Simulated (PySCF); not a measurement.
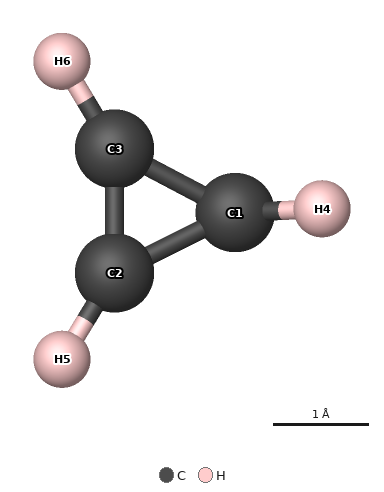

**Figure 1.** The starting structure (ball-and-stick view, seen on its broad side; atoms are numbered from 1 in the order of the input).

# Run report: C3H3, geometry relaxation

System: C3H3, multiplicity 2.
Method: HF/3-21G, UHF (PySCF 2.14.0).

The geometry comes from this level: PBE0-D4/def2-TZVP symmetrised. Figures and captions count atoms from 1; the log counts them from 0 in places.

Input (calc.py):
```python
# [CH]1C=C1
import numpy
from pyscf import gto, scf, symm
from pyscf.hessian import thermo
from pyscf.geomopt.geometric_solver import kernel as optimise

mol = gto.M(
    atom=[
    ('C', (-0.687046, -0.400078, -0.360738)),
    ('C', (0.555027, 0.348083, -0.420813)),
    ('C', (0.140007, -0.009227, 0.765907)),
    ('H', (-1.698746, -0.089148, -0.620958)),
    ('H', (1.300884, 0.839039, -1.023446)),
    ('H', (0.302710, -0.020335, 1.830759)),
],
    spin=1,
    basis='3-21g',
    max_memory=1860,
    verbose=3,
)

hf = scf.UHF(mol)
hf.conv_tol = 1e-10
converged, mol_eq = optimise(hf, maxsteps=80)
print('converged:', converged)
print(mol_eq.tostring())

hf.reset(mol_eq)
mol = mol_eq
hf.kernel()
e_final = hf.e_tot
print('Final energy', e_final)
hess = hf.Hessian().kernel()
modes = thermo.harmonic_analysis(mol, hess)
print('frequencies (1/cm)', numpy.round(modes['freq_wavenumber'], 1))
symm.geom.TOLERANCE = 1e-3  # for the symmetry number
th = thermo.thermo(hf, modes['freq_au'], 298.15, 101325)
thermo.dump_thermo(mol, th)
```

Run as:
```bash
OMP_NUM_THREADS=1 python calc.py
```

Output:
```
#|     Arguments passed to driver run_optimizer():      |#
customengine              <pyscf.geomopt.geometric_solver.PySCFEngine object>
maxiter                   80
----------------------------------------------------------
Custom engine selected.
Bonds will be generated from interatomic distances less than 1.20 times sum of covalent radii
18 internal coordinates being used (instead of 18 Cartesians)
Internal coordinate system (atoms numbered from 1):
Distance 1-2
Distance 1-3
Distance 1-4
Distance 2-3
Distance 2-5
Distance 3-6
Angle 2-1-3
Angle 2-1-4
Angle 3-1-4
Angle 1-2-5
Angle 3-2-5
Angle 1-3-6
Angle 2-3-6
Out-of-Plane 2-1-3-5
Out-of-Plane 3-1-2-6
Dihedral 3-1-2-5
Dihedral 4-1-2-3
Dihedral 4-1-2-5
Dihedral 2-1-3-6
Dihedral 4-1-3-2
Dihedral 4-1-3-6
Dihedral 1-2-3-6
Dihedral 5-2-3-1
Dihedral 5-2-3-6
Translation-X 1-6
Translation-Y 1-6
Translation-Z 1-6
Rotation-A 1-6
Rotation-B 1-6
Rotation-C 1-6
<class 'geometric.internal.Distance'> : 6
<class 'geometric.internal.Angle'> : 7
<class 'geometric.internal.OutOfPlane'> : 2
<class 'geometric.internal.Dihedral'> : 9
<class 'geometric.internal.TranslationX'> : 1
<class 'geometric.internal.TranslationY'> : 1
<class 'geometric.internal.TranslationZ'> : 1
<class 'geometric.internal.RotationA'> : 1
<class 'geometric.internal.RotationB'> : 1
<class 'geometric.internal.RotationC'> : 1
> ===== Optimization Info: ====
> Job type: Energy minimization
> Maximum number of optimization cycles: 80
> Initial / maximum trust radius (Angstrom): 0.100 / 0.300
> Convergence Criteria:
> Will converge when all 5 criteria are reached:
>  |Delta-E| < 1.00e-06
>  RMS-Grad  < 3.00e-04
>  Max-Grad  < 4.50e-04
>  RMS-Disp  < 1.20e-03
>  Max-Disp  < 1.80e-03
> === End Optimization Info ===

Geometry optimization cycle 1
Cartesian coordinates (Angstrom)
 Atom        New coordinates             dX        dY        dZ
   C  -0.687046  -0.400078  -0.360738    0.000000  0.000000  0.000000
   C   0.555027   0.348083  -0.420813    0.000000  0.000000  0.000000
   C   0.140007  -0.009227   0.765907    0.000000  0.000000  0.000000
   H  -1.698746  -0.089148  -0.620958    0.000000  0.000000  0.000000
   H   1.300884   0.839039  -1.023446    0.000000  0.000000  0.000000
   H   0.302710  -0.020335   1.830759   -0.000000  0.000000  0.000000

WARN: Mole.unit (angstrom) is changed to Bohr

WARN: HOMO -0.0416324757794595 >= LUMO -0.0416324757794595

converged SCF energy = -114.526531909122  <S^2> = 0.75790387  2S+1 = 2.0078883
--------------- UHF_Scanner gradients ---------------
         x                y                z
0 C     0.0341682800     0.0117710261     0.0154956734
1 C    -0.0205481577    -0.0124597239    -0.0016025670
2 C    -0.0151635993    -0.0078263437    -0.0169944103
3 H    -0.0102439095     0.0022686929    -0.0029013364
4 H     0.0099040502     0.0065759207    -0.0084662308
5 H     0.0018833363    -0.0003295721     0.0144688711
----------------------------------------------
cycle 1: E = -114.526531909  dE = -114.527  norm(grad) = 0.0570149
Step    0 : Gradient = 2.328e-02/3.932e-02 (rms/max) Energy = -114.5265319091
Hessian Eigenvalues: 2.32779e-02 2.34612e-02 4.30054e-02 ... 3.63264e-01 3.63265e-01 5.68245e-01

Geometry optimization cycle 2
Cartesian coordinates (Angstrom)
 Atom        New coordinates             dX        dY        dZ
   C  -0.703693  -0.407488  -0.368796   -0.016647 -0.007410 -0.008058
   C   0.559823   0.349167  -0.414554    0.004796  0.001084  0.006259
   C   0.147253  -0.006028   0.765145    0.007246  0.003199 -0.000762
   H  -1.697538  -0.089507  -0.620634    0.001208 -0.000359  0.000324
   H   1.294272   0.833624  -0.998550   -0.006612 -0.005415  0.024896
   H   0.312718  -0.011434   1.808101    0.010008  0.008901 -0.022658
converged SCF energy = -114.528194242473  <S^2> = 0.75890618  2S+1 = 2.0088864
--------------- UHF_Scanner gradients ---------------
         x                y                z
0 C     0.0051530336     0.0045830804     0.0031827790
1 C    -0.0015195846    -0.0013824215    -0.0016551907
2 C    -0.0019279713    -0.0017339385    -0.0004890272
3 H    -0.0001089689    -0.0008666260    -0.0002993191
4 H    -0.0013939734    -0.0008128639     0.0013337457
5 H    -0.0002025354     0.0002127695    -0.0020729878
----------------------------------------------
cycle 2: E = -114.528194242  dE = -0.00166233  norm(grad) = 0.00901277
Step    1 : Displace = 1.785e-02/2.632e-02 (rms/max) Trust = 1.000e-01 (=) Grad = 3.679e-03/7.595e-03 (rms/max) E (change) = -114.5281942425 (-1.662e-03) Quality = 1.059
Hessian Eigenvalues: 2.32779e-02 2.34602e-02 4.30054e-02 ... 3.63264e-01 4.17653e-01 5.74119e-01

Geometry optimization cycle 3
Cartesian coordinates (Angstrom)
 Atom        New coordinates             dX        dY        dZ
   C  -0.707074  -0.412440  -0.371471   -0.003381 -0.004952 -0.002675
   C   0.560861   0.349064  -0.414007    0.001038 -0.000103  0.000547
   C   0.148415  -0.006024   0.765337    0.001162  0.000004  0.000192
   H  -1.698919  -0.087699  -0.620571   -0.001381  0.001808  0.000063
   H   1.296183   0.835787  -0.999412    0.001910  0.002162 -0.000861
   H   0.313370  -0.010354   1.810835    0.000652  0.001080  0.002734
converged SCF energy = -114.52826882462  <S^2> = 0.75918506  2S+1 = 2.0091641
--------------- UHF_Scanner gradients ---------------
         x                y                z
0 C     0.0003170741     0.0016058239     0.0005946369
1 C    -0.0003804497    -0.0006917552    -0.0000236307
2 C    -0.0001976382    -0.0005340189    -0.0005479688
3 H     0.0002984822    -0.0006408391    -0.0000885714
4 H    -0.0000884368     0.0000704446     0.0002319199
5 H     0.0000509684     0.0001903447    -0.0001663859
----------------------------------------------
cycle 3: E = -114.528268825  dE = -7.45821e-05  norm(grad) = 0.00221852
Step    2 : Displace = 3.396e-03/6.563e-03 (rms/max) Trust = 1.414e-01 (+) Grad = 9.057e-04/1.741e-03 (rms/max) E (change) = -114.5282688246 (-7.458e-05) Quality = 1.199
Hessian Eigenvalues: 2.32254e-02 2.32779e-02 4.30054e-02 ... 3.63264e-01 4.20350e-01 5.67068e-01

Geometry optimization cycle 4
Cartesian coordinates (Angstrom)
 Atom        New coordinates             dX        dY        dZ
   C  -0.706926  -0.415099  -0.372220    0.000148 -0.002659 -0.000749
   C   0.561205   0.349279  -0.413915    0.000345  0.000215  0.000092
   C   0.148706  -0.005855   0.765583    0.000291  0.000169  0.000246
   H  -1.698424  -0.085978  -0.619880    0.000495  0.001721  0.000691
   H   1.295830   0.836311  -1.000372   -0.000353  0.000524 -0.000960
   H   0.312444  -0.010324   1.811515   -0.000926  0.000030  0.000680
converged SCF energy = -114.528276099147  <S^2> = 0.75924175  2S+1 = 2.0092205
--------------- UHF_Scanner gradients ---------------
         x                y                z
0 C    -0.0002868095     0.0002985721    -0.0000102918
1 C     0.0001713612    -0.0001475689    -0.0000862832
2 C     0.0001124434    -0.0001980905     0.0000813521
3 H    -0.0000113603    -0.0001881121    -0.0000605914
4 H     0.0000037421     0.0001146602     0.0000477384
5 H     0.0000106231     0.0001205392     0.0000280760
----------------------------------------------
cycle 4: E = -114.528276099  dE = -7.27453e-06  norm(grad) = 0.000598879
Step    3 : Displace = 1.545e-03/2.758e-03 (rms/max) Trust = 2.000e-01 (+) Grad = 2.445e-04/4.141e-04 (rms/max) E (change) = -114.5282760991 (-7.275e-06) Quality = 1.175
Hessian Eigenvalues: 2.06358e-02 2.32779e-02 4.30054e-02 ... 3.63264e-01 4.26087e-01 5.73481e-01

Geometry optimization cycle 5
Cartesian coordinates (Angstrom)
 Atom        New coordinates             dX        dY        dZ
   C  -0.706472  -0.415879  -0.372296    0.000454 -0.000780 -0.000076
   C   0.561062   0.349571  -0.413862   -0.000144  0.000291  0.000053
   C   0.148572  -0.005556   0.765611   -0.000135  0.000299  0.000028
   H  -1.697738  -0.085361  -0.619455    0.000685  0.000617  0.000425
   H   1.295506   0.836189  -1.000892   -0.000324 -0.000122 -0.000520
   H   0.311907  -0.010629   1.811605   -0.000537 -0.000305  0.000090
converged SCF energy = -114.528276990032  <S^2> = 0.75924022  2S+1 = 2.009219
--------------- UHF_Scanner gradients ---------------
         x                y                z
0 C    -0.0001721772     0.0000232001    -0.0000531581
1 C     0.0001140663    -0.0000537756    -0.0000341799
2 C     0.0000805707    -0.0000825286     0.0000610880
3 H    -0.0000071966    -0.0000293772    -0.0000113491
4 H    -0.0000012920     0.0000767082     0.0000006351
5 H    -0.0000139711     0.0000657731     0.0000369639
----------------------------------------------
cycle 5: E = -114.52827699  dE = -8.90885e-07  norm(grad) = 0.000282723
```

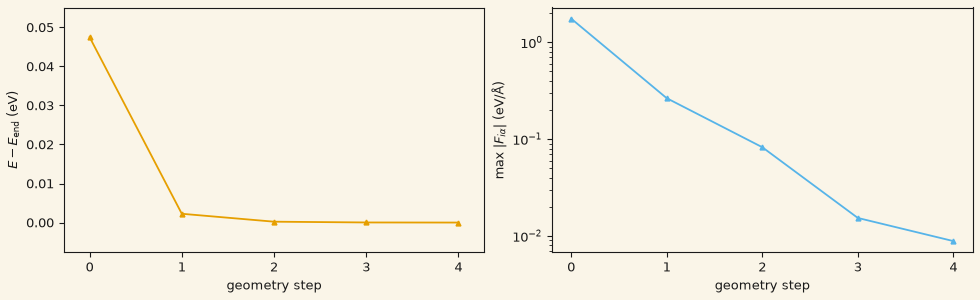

**Figure 2.** Progress of the relaxation, step by step (steps are counted from 0).

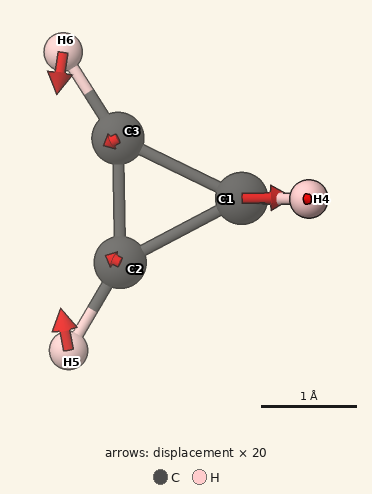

**Figure 3.** The starting structure with the displacements as red arrows, magnified 20 times (ball-and-stick view, seen at a tilt). The two geometries are laid on each other by the best rigid fit. C1 moves most after the best rigid fit: 0.028 Å. Largest moves by element: C 0.028 Å, H 0.023 Å. Distances before and after: C1–C2 1.451 → 1.481 Å, C2–H5 1.077 → 1.059 Å, C1–H4 1.090 → 1.074 Å, C2–C3 1.307 → 1.299 Å. Over 4 geometry steps the energy falls by 0.047 eV. Largest force component: 1.8 eV/Å at the start, 0.0089 eV/Å at the end. (Atoms are counted from 1 in the order of the input.)

```
Step    4 : Displace = 6.889e-04/1.019e-03 (rms/max) Trust = 2.828e-01 (+) Grad = 1.154e-04/1.817e-04 (rms/max) E (change) = -114.5282769900 (-8.909e-07) Quality = 1.282
Hessian Eigenvalues: 2.06358e-02 2.32779e-02 4.30054e-02 ... 3.63264e-01 4.26087e-01 5.73481e-01
Converged! =D

converged: True
C          -0.70647213       -0.41587915       -0.37229638
C           0.56106162        0.34957063       -0.41386243
C           0.14857177       -0.00555646        0.76561083
H          -1.69773816       -0.08536118       -0.61945472
H           1.29550601        0.83618892       -1.00089167
H           0.31190690       -0.01062876        1.81160538

WARN: HOMO -0.0525038569814937 >= LUMO -0.0525038569814937

converged SCF energy = -114.528276990031  <S^2> = 0.75924032  2S+1 = 2.0092191
Final energy -114.52827699003117
frequencies (1/cm) [   0. +829.1j  786.7  +0.j  1012.9  +0.j  1039.   +0.j  1079.3  +0.j
 1108.8  +0.j  1162.7  +0.j  1236.   +0.j  1755.9  +0.j  3302.3  +0.j
 3461.4  +0.j  3531.4  +0.j ]
temperature 298.1500 [K]
pressure 101325.00 [Pa]
Rotational constants [GHz] 32.67884 25.92899 14.87944
Symmetry number 1
Zero-point energy (ZPE) 0.04437 [Eh]   116494.512 [J/mol]
                           tot       elec      trans        rot        vib
Entropy [J/mol/K]       249.650      5.763    154.455     86.909      2.522
Cv [J/mol/K]             34.927      0.000     12.472     12.472      9.984
Cp [J/mol/K]             43.242      0.000     20.786     12.472      9.984
Internal energy [J/mol]                      3718.434   3718.434 117113.608
Internal energy [Eh]   -114.48084  -114.52828
Enthalpy [J/mol]                             6197.391   3718.434 117113.608
Enthalpy [Eh]          -114.47989
Gibbs free energy [J/mol]                  -39853.320 -22193.581 116361.575
Gibbs free energy [Eh] -114.50824
```

Trajectory as extended XYZ (Å, eV, eV/Å), 5 frames, from step=0 to step=4:
```
6
Properties=species:S:1:pos:R:3:forces:R:3 step=0 energy=-3116.42570
C    -0.6870   -0.4001   -0.3607   -1.7570  -0.6053  -0.7968
C     0.5550    0.3481   -0.4208    1.0566   0.6407   0.0824
C     0.1400   -0.0092    0.7659    0.7797   0.4024   0.8739
H    -1.6987   -0.0891   -0.6210    0.5268  -0.1167   0.1492
H     1.3009    0.8390   -1.0234   -0.5093  -0.3381   0.4354
H     0.3027   -0.0203    1.8308   -0.0968   0.0169  -0.7440
6
Properties=species:S:1:pos:R:3:forces:R:3 step=1 energy=-3116.47093
C    -0.7037   -0.4075   -0.3688   -0.2650  -0.2357  -0.1637
C     0.5598    0.3492   -0.4146    0.0781   0.0711   0.0851
C     0.1473   -0.0060    0.7651    0.0991   0.0892   0.0251
H    -1.6975   -0.0895   -0.6206    0.0056   0.0446   0.0154
H     1.2943    0.8336   -0.9986    0.0717   0.0418  -0.0686
H     0.3127   -0.0114    1.8081    0.0104  -0.0109   0.1066
6
Properties=species:S:1:pos:R:3:forces:R:3 step=2 energy=-3116.47296
C    -0.7071   -0.4124   -0.3715   -0.0163  -0.0826  -0.0306
C     0.5609    0.3491   -0.4140    0.0196   0.0356   0.0012
C     0.1484   -0.0060    0.7653    0.0102   0.0275   0.0282
H    -1.6989   -0.0877   -0.6206   -0.0153   0.0330   0.0046
H     1.2962    0.8358   -0.9994    0.0045  -0.0036  -0.0119
H     0.3134   -0.0104    1.8108   -0.0026  -0.0098   0.0086
6
Properties=species:S:1:pos:R:3:forces:R:3 step=3 energy=-3116.47316
C    -0.7069   -0.4151   -0.3722    0.0147  -0.0154   0.0005
C     0.5612    0.3493   -0.4139   -0.0088   0.0076   0.0044
C     0.1487   -0.0059    0.7656   -0.0058   0.0102  -0.0042
H    -1.6984   -0.0860   -0.6199    0.0006   0.0097   0.0031
H     1.2958    0.8363   -1.0004   -0.0002  -0.0059  -0.0025
H     0.3124   -0.0103    1.8115   -0.0005  -0.0062  -0.0014
6
Properties=species:S:1:pos:R:3:forces:R:3 step=4 energy=-3116.47318
C    -0.7065   -0.4159   -0.3723    0.0089  -0.0012   0.0027
C     0.5611    0.3496   -0.4139   -0.0059   0.0028   0.0018
C     0.1486   -0.0056    0.7656   -0.0041   0.0042  -0.0031
H    -1.6977   -0.0854   -0.6195    0.0004   0.0015   0.0006
H     1.2955    0.8362   -1.0009    0.0001  -0.0039   0.0000
H     0.3119   -0.0106    1.8116    0.0007  -0.0034  -0.0019
```

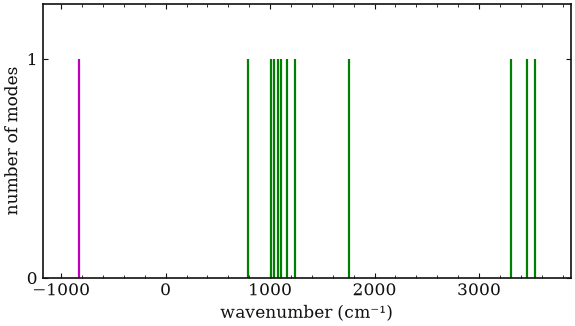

**Figure 4.** Harmonic vibrational wavenumbers from the force constants; neighbouring modes closer than 20 cm⁻¹ are counted in one stick, and imaginary ones are drawn at negative wavenumbers. 12 modes from 829i to 3531 cm⁻¹, 1 imaginary beyond 8i (829i cm⁻¹): a first-order saddle point, if the geometry is stationary.

Key numbers:

```csv
quantity,value
outcome,converged
total energy,−114.528277 hartree
basis functions,33
⟨S²⟩,0.759
zero-point energy,0.044370 hartree
dipole moment,1.29 D
"wavenumbers, lowest and highest",829i and 3531 cm⁻¹
hardware,"1 thread of Arm Neoverse V1, 24 GiB of memory available, shared host"
wall time,3.9 s
peak memory,0.14 GiB
```
